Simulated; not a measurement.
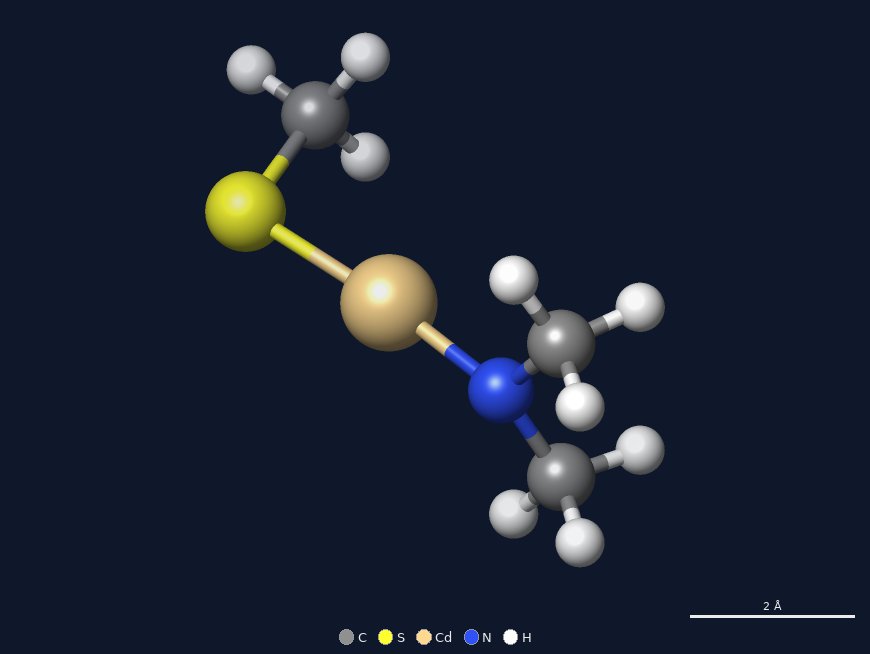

The picture shows the input geometry.

Input file:

```yaml
crystal:
  periodic: [false, false, false]
  atoms:
    - {symbol: C, position_ang: [0.208372, -2.080317, 3.089478]}
    - {symbol: S, position_ang: [0.098424, -2.822673, 1.429681]}
    - {symbol: Cd, position_ang: [0.004135, -0.973096, 0.026577]}
    - {symbol: N, position_ang: [-0.090032, 0.493639, -1.338297]}
    - {symbol: C, position_ang: [1.079281, 1.248443, -1.701309]}
    - {symbol: C, position_ang: [-1.298541, 1.246743, -1.540879]}
    - {symbol: H, position_ang: [0.256383, -2.911787, 3.793440]}
    - {symbol: H, position_ang: [1.108588, -1.478521, 3.207436]}
    - {symbol: H, position_ang: [-0.669616, -1.480681, 3.326143]}
    - {symbol: H, position_ang: [1.990090, 0.656076, -1.579913]}
    - {symbol: H, position_ang: [1.029755, 1.550586, -2.759825]}
    - {symbol: H, position_ang: [1.204816, 2.175644, -1.114927]}
    - {symbol: H, position_ang: [-1.345523, 2.173851, -0.942877]}
    - {symbol: H, position_ang: [-1.392142, 1.548934, -2.596419]}
    - {symbol: H, position_ang: [-2.184001, 0.653170, -1.298319]}
basis:
  gaussian: {orbitals: def2-SVP}
hamiltonian: {xc: {name: PBE}}
md: {timestep: 1 fs, n_steps: 30, ensemble: nvt_nose_hoover, temperature: 500, initial_velocities: maxwell_boltzmann, seed: 388}
```

Command:

```sh
dft run in.yaml --threads 2 --pin off --events-out ev --progress --plain --max-ram 20480MiB --backend cpu
```

Result (its end):

```
mean field -20128.99124204 eV, -739.7267842247 hartree, gradient 1.8e-5 eV, S^2 0.000000; 1 other end points of the search recorded, 0 dependent functions left out
the calculation of the forces begins
reference -20128.99129060 eV, -739.7267860092 hartree; 35, 35 occupied and 115, 115 virtual orbitals, 1681 factors
md step    30: t =    30.00 fs  T =   272.1 K  F+E_penalty+E_count = -20128.99124204 eV  E_kin = 0.457170 eV  conserved = -20128.54792468 eV  (32 SCF iters)
Total energy: -20128.99129060 eV, -739.7267860092 hartree
Atom 0 at     0.007894    -1.978036     3.051533 Å, force    -0.056656    -0.758342    -0.581412 eV/Å
Atom 1 at     0.138781    -2.920669     1.413368 Å, force     0.171858     0.862304     0.354225 eV/Å
Atom 2 at     0.060810    -0.957754     0.035577 Å, force    -0.400344    -0.408151    -0.038724 eV/Å
Atom 3 at    -0.222341     0.563522    -1.309709 Å, force     0.564257    -0.982407     0.203898 eV/Å
Atom 4 at     1.025405     1.081962    -1.789138 Å, force    -0.003966     2.392444    -0.234303 eV/Å
Atom 5 at    -1.408731     1.328355    -1.456543 Å, force    -0.704677     1.411024    -0.549228 eV/Å
Atom 6 at    -0.722027    -2.525722     3.665569 Å, force     0.315653    -0.458506     0.426169 eV/Å
Atom 7 at     0.979929    -1.765693     3.542375 Å, force    -0.110338    -0.334824    -0.013523 eV/Å
Atom 8 at    -0.511802    -1.052144     2.885025 Å, force    -0.298231     1.156494    -0.224820 eV/Å
Atom 9 at     1.818892     0.358332    -1.822063 Å, force     0.754313    -1.147896     0.175382 eV/Å
Atom 10 at     1.013151     1.465596    -2.864213 Å, force    -0.440326    -0.132081     0.541622 eV/Å
Atom 11 at     1.465725     1.955302    -1.176329 Å, force    -0.376223    -0.456352    -0.447902 eV/Å
Atom 12 at    -1.683392     2.134665    -0.687660 Å, force     0.819921    -0.042738    -0.434426 eV/Å
Atom 13 at    -1.459756     1.808387    -2.504968 Å, force     0.145588    -0.253078     0.963233 eV/Å
Atom 14 at    -2.324103     0.735810    -1.391399 Å, force    -0.380829    -0.847889    -0.140193 eV/Å
Dipole moment:     0.003603     0.303397     0.151027 e Å
```

Self-consistency was reached.

The run behind this (15 atoms in its input) needed 2.3 min of wall time on 2 threads (processor not recorded). The program was a development build.
